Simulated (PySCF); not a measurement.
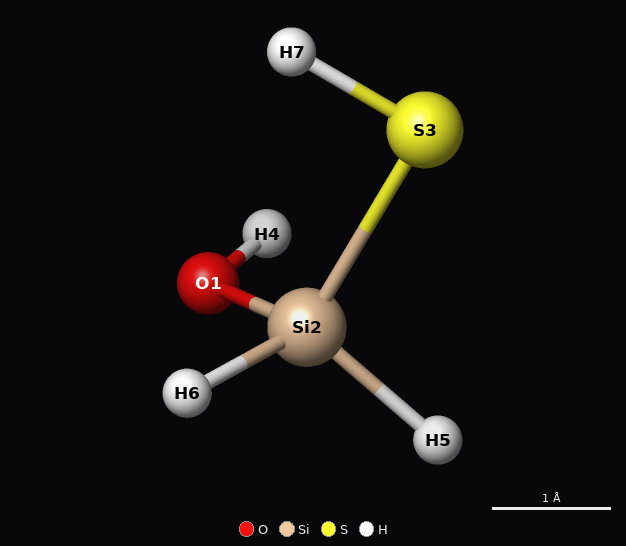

The atoms are numbered. Computed geometry: PBE0-D3(BJ)/def2-SVP optimisation. No frequency run is at hand to confirm it as a minimum.

What are the angles Si2–O1–H4, O1–Si2–S3, O1–Si2–H5, O1–Si2–H6, S3–Si2–H5, S3–Si2–H6, H5–Si2–H6, Si2–S3–H7?

```
    angle  degrees
Si2–O1–H4    116.3
O1–Si2–S3    113.6
O1–Si2–H5    112.7
O1–Si2–H6    104.7
S3–Si2–H5    102.8
S3–Si2–H6    111.4
H5–Si2–H6    111.8
Si2–S3–H7     94.9
```

Cost: the PBE0-D3(BJ)/def2-SVP geometry optimisation behind this (7 atoms in its input) took 8.7 s on one thread (processor not recorded).
